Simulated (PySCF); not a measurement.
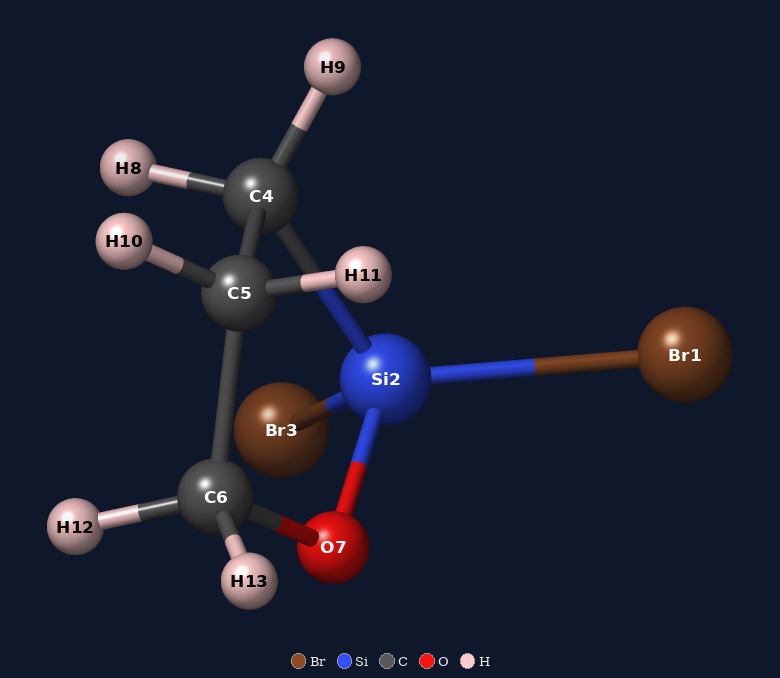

The geometry was computed by an optimisation with GFN2-xTB. No frequency run is at hand to confirm it as a minimum. Method: B3LYP/pcJ-1 (pcSseg-1 on Br) indirect spin-spin coupling, non-relativistic, gas phase (PySCF 2.14.0). Isotopes: 13C, 1H, 17O, 29Si.

Give the spin–spin coupling constants of these pairs, with the number of bonds between them: Si2/O7, Si2/C4, Si2/C6, Si2/C5, Si2/H9, Si2/H8, Si2/H10, Si2/H13.

```tsv
pair	bonds apart	J (Hz)
Si2, O7	1	−39.4
Si2, C4	1	−73.3
Si2, C6	2	−8.5
Si2, C5	2	−3.5
Si2, H9	2	2.9
Si2, H8	2	4.7
Si2, H10	3	−22.0
Si2, H13	3	−15.7
```

The geometry is semi-empirical. Around Br, Si such bond lengths and angles can be off by a tenth of an ångström or more and by several degrees, and values that hang on the shape move with them.

Timing: the PySCF run behind this (13 atoms in its input) took 3.4 min of wall time on one thread of Arm Neoverse N1, with a peak memory of 1.3 GiB. The host was shared with other jobs.
